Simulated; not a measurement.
# Layer-resolved density of states of Sr/W(100)

The density of states of Sr/W(100), projected onto the atoms of each layer (PBE, 5 × 5 k-points in the plane). Symbols along the top name the layers, the dashed line is the Fermi level. The brightest or darkest 1 % of values share one colour.

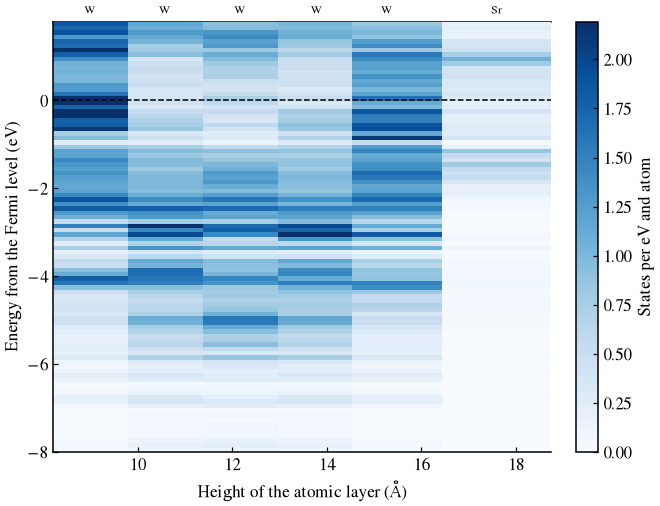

The filled Sr states in this window gather around −1.5 eV: 64 % of them lie within 0.75 eV of it. Within 1 eV of the Fermi level the W layer at 9.0 Å has the most states, 1.53 per eV and atom, and the Sr layer at 17.6 Å (one atom a cell, where full layers have four) the fewest, 0.36. There is one Sr atom to 39.9 Å² of surface. Sr sits on the upper face alone, in hollows; whether it would rather sit elsewhere isn't told here. The lower face is bare. Only some of the empty bands were computed, so the map stops below the last of them and may lack states near its top. Spin–orbit coupling is left out.

Run time: 6.3 min on 4 threads of Arm Neoverse V2, shared host (relaxation of atoms and DOS, PBE, SrW20, 21 atoms, k-mesh 5×5×1, cutoff 420 eV).
